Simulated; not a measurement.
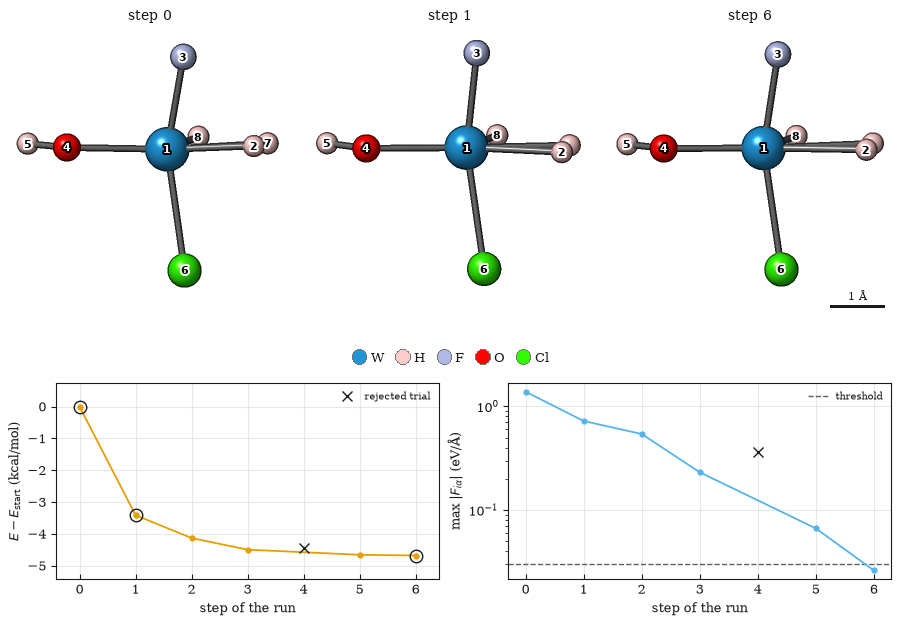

Frames of a relaxation of WH$_{4}$OClF, marked on the history of the run. A ball-and-stick model, seen face on.

The run was meant to prepare an end point of a later path (reaction) calculation, from a guessed geometry; whether the relaxed structure still is that end point isn't judged here.

Level of theory: RHF/def2-SVP.

The input:
```yaml
crystal:
  periodic: [false, false, false]
  atoms:
    - { symbol: W, position_ang: [-0.045122, 0.358355, 0.103971] }
    - { symbol: H, position_ang: [0.256473, -1.039623, 1.131419] }
    - { symbol: F, position_ang: [1.74493, 0.387439, 0.560078] }
    - { symbol: O, position_ang: [-0.236613, 2.224729, -0.176753] }
    - { symbol: H, position_ang: [-0.289932, 2.800002, -0.925498] }
    - { symbol: Cl, position_ang: [-2.26473, -0.199141, 0.372567] }
    - { symbol: H, position_ang: [0.295718, -1.473981, 0.441831] }
    - { symbol: H, position_ang: [0.174477, -0.56068, -1.278016] }
basis:
  gaussian: { orbitals: def2-SVP }
hamiltonian:
  xc: hf
relax:
  f_tol: 0.03
  max_steps: 50
output:
  orbitals: {}
```

Command:
```bash
dft run input.yaml --threads 1 --pin off --max-ram 2048MiB --backend cpu --events-out ev --progress --plain --runs-dir out
```

Question: Describe the path.

Answer: The largest move after the best rigid fit is that of H2, 0.25 Å. By element the largest moves are H 0.25 Å, F 0.12 Å, W 0.08 Å, O 0.06 Å, Cl 0.06 Å. Among the contacts that change: W1–H2 1.761 → 2.040 Å, W1–H7 1.894 → 2.060 Å, H2–H7 0.816 → 0.776 Å, W1–O4 1.897 → 1.885 Å. Bond angles that change, for instance: W1–H7–H2 68.1° → 77.6°, W1–H2–H7 86.4° → 80.6°, H2–W1–F3 72.7° → 77.9°. After 5 accepted moves (6 points after the start) the energy has fallen by 4.68 kcal/mol. Largest force component: 1.4 eV/Å at the start, 0.026 eV/Å at the end. The line search rejected the trial step at point 4 of the run, counted from 0. From step 0 to 1: H2 moves most (0.20 Å), energy −3.41 kcal/mol. From step 1 to 6: H2 moves most (0.11 Å), energy −1.27 kcal/mol.

| step | E − E(0), kcal/mol | largest force component, eV/Å | note |
| --- | --- | --- | --- |
| 0 | 0.00 | 1.3859 |  |
| 1 | -3.41 | 0.7224 |  |
| 2 | -4.13 | 0.5409 |  |
| 3 | -4.49 | 0.2312 |  |
| 4 | -4.45 | 0.3631 | rejected |
| 5 | -4.66 | 0.0664 |  |
| 6 | -4.68 | 0.0261 |  |

Limits of the set-up: Hartree-Fock leaves out electron correlation.

The run behind this (8 atoms in its input) took 21 s of wall time on one thread of Arm Neoverse V2, with a peak memory of 0.21 GiB. The host was shared, so the time is rough. The program was a development build.
